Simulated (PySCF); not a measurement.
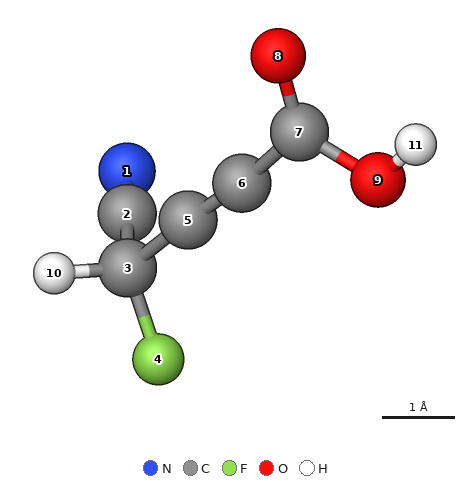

*The structure (ball-and-stick view, seen at a tilt; atoms are numbered from 1 in the order of the input).*

Bond lengths as drawn: C–C 1.20 to 1.46 Å, C–F 1.38 Å, C–H 1.10 Å, C–N 1.14 Å, C–O 1.20 to 1.33 Å and H–O 0.97 Å.

# C5H2FNO2: NMR shielding calculation

The run: NMR shielding calculation of C5H2FNO2. Method and program: GIAO HCTH407/6-311G** NMR shielding, non-relativistic, IEF-PCM benzene (PySCF 2.14.0).

The geometry comes from this level: GFN2-xTB. It belongs to a series of runs on one base structure; here: solvent benzene; HCTH407/6-311G**; grid level 4. Figures and captions count atoms from 1; the log counts them from 0 in places.

The input
```
{"job": {"kind": "nmr", "xc": "HCTH407", "basis": "6-311G**", "solvent": "benzene", "pop": true, "grid": 4}, "charge": 0, "multiplicity": 1}
N     -2.869653     1.168322     1.753009
C     -2.440676     0.519816     0.919367
C     -1.891016    -0.310118    -0.150255
F     -2.359872     0.121431    -1.372565
C     -0.439957    -0.254102    -0.092261
C      0.758238    -0.157283    -0.090383
C      2.198778    -0.125616     0.022971
O      2.802281    -0.600090     0.945420
O      2.760471     0.489158    -1.016638
H     -2.239630    -1.348823    -0.021561
H      3.726462     0.499975    -0.923067
```

The first line tells a small driver script what to run in PySCF; the rest is the geometry in Å.

Hardware: 1 CPU thread, shared host.

Command:
```bash
OMP_NUM_THREADS=1 python <driver script> task.json out
```

Log
```
coarse grid: 10992 points
cycle   1  E = -496.3892600498  dE =  1.649e+00  |g| = 1.258e+00  |ddm| = 4.535e+00
cycle   2  E = -494.6346537334  dE =  1.755e+00  |g| = 3.042e+00  |ddm| = 8.593e+00
cycle   3  E = -496.5101254024  dE = -1.875e+00  |g| = 8.607e-01  |ddm| = 6.236e+00
cycle   4  E = -496.6667621754  dE = -1.566e-01  |g| = 2.135e-01  |ddm| = 1.030e+00
cycle   5  E = -496.6689428841  dE = -2.181e-03  |g| = 1.747e-01  |ddm| = 4.463e-01
cycle   6  E = -496.6745343779  dE = -5.591e-03  |g| = 8.158e-02  |ddm| = 1.526e-01
cycle   7  E = -496.6760677887  dE = -1.533e-03  |g| = 1.708e-02  |ddm| = 9.453e-02
cycle   8  E = -496.6761179740  dE = -5.019e-05  |g| = 8.000e-03  |ddm| = 2.042e-02
cycle   9  E = -496.6761279323  dE = -9.958e-06  |g| = 4.147e-03  |ddm| = 8.358e-03
cycle  10  E = -496.6761318344  dE = -3.902e-06  |g| = 5.497e-04  |ddm| = 4.581e-03
final grid: 287688 points
cycle  11  E = -496.6939643162  dE = -1.332e-04  |g| = 1.094e-02  |ddm| = 1.264e-01
cycle  12  E = -496.6939175620  dE =  4.675e-05  |g| = 1.950e-02  |ddm| = 5.471e-02
cycle  13  E = -496.6939762939  dE = -5.873e-05  |g| = 4.321e-03  |ddm| = 3.556e-02
cycle  14  E = -496.6939794095  dE = -3.116e-06  |g| = 2.152e-03  |ddm| = 5.011e-03
cycle  15  E = -496.6939802390  dE = -8.295e-07  |g| = 6.118e-04  |ddm| = 2.740e-03
cycle  16  E = -496.6939803139  dE = -7.485e-08  |g| = 2.612e-04  |ddm| = 6.410e-04
cycle  17  E = -496.6939803308  dE = -1.692e-08  |g| = 3.265e-05  |ddm| = 2.008e-04
cycle  18  E = -496.6939803310  dE = -2.085e-10  |g| = 1.032e-05  |ddm| = 5.044e-05
```

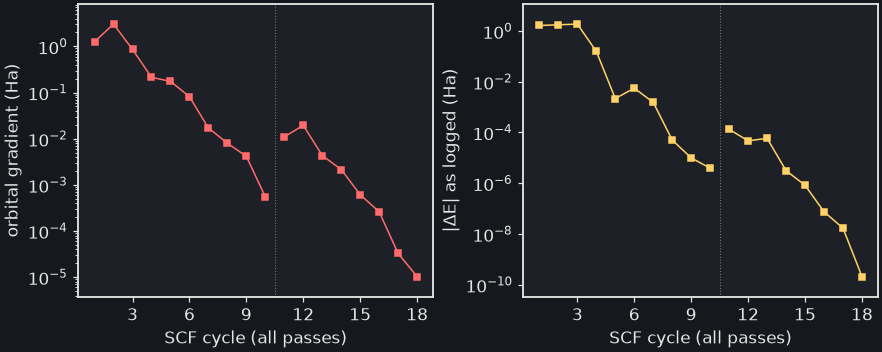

*Convergence of the self-consistent field: orbital gradient and size of the energy change against the SCF cycle. The dotted line marks the change from a coarse to the final integration grid.*

The first 10 cycles use a coarse grid, the final grid takes over at cycle 11, and the field converges after 18 cycles in all.

```
converged SCF energy = -496.6939803310

GIAO shielding tensors (ppm)
atom      isotropic    diamagn.    paramagn.     s11        s22        s33       span
  0 N      -23.977     342.575    -366.552   -179.618   -162.935    270.621    450.239
  1 C       77.072     259.665    -182.593    -31.258    -27.314    289.787    321.045
  2 C      117.202     237.114    -119.912     88.475     99.405    163.725     75.250
  3 F      368.620     462.932     -94.312    309.687    390.266    405.907     96.221
  4 C      106.693     279.353    -172.660     30.407     39.996    249.675    219.268
  5 C      102.655     267.246    -164.591     27.790     41.831    238.343    210.553
  6 C       40.421     250.236    -209.815    -53.051     79.978     94.337    147.388
  7 O      -88.927     401.224    -490.151   -318.368   -200.524    252.110    570.478
  8 O      119.205     381.858    -262.653    -33.899    157.768    233.745    267.644
  9 H       25.572      25.540       0.032     23.095     24.613     29.007      5.912
 10 H       25.515      27.228      -1.713     20.175     23.226     33.146     12.971
```

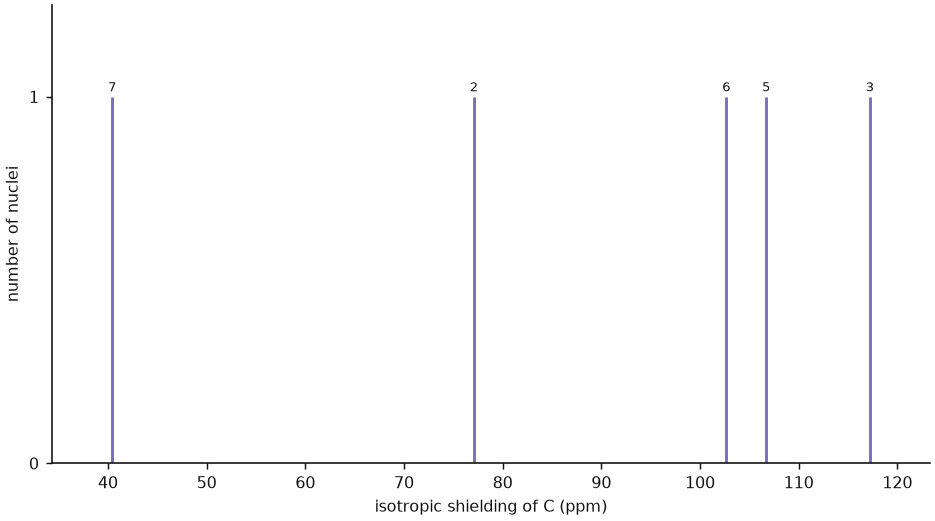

*Isotropic shieldings of the carbon nuclei in this fixed geometry, labelled by atom number; shielding grows to the right, so chemical shift grows to the left.*

The least shielded is C7 (40.4 ppm), the most shielded C3 (117.2 ppm).

Key numbers

| quantity | value |
| --- | --- |
| outcome | converged |
| total energy | −496.693980 hartree |
| HOMO | −7.22 eV |
| LUMO | −2.82 eV |
| dipole moment | 3.48 D |
| isotropic shielding, N | −24.0 ppm |
| isotropic shielding, C | 40.4 to 117.2 ppm |
| isotropic shielding, F | 368.6 ppm |
| isotropic shielding, O | −88.9 to 119.2 ppm |
| isotropic shielding, H | 25.5 to 25.6 ppm |
| wall time | 29 s |
| peak memory | 0.75 GiB |

Notes

Settings chosen away from the usual ones: solvent benzene; HCTH407/6-311G**; grid level 4.

Hardware: one thread of Arm Neoverse V2. The machine was shared with other jobs.
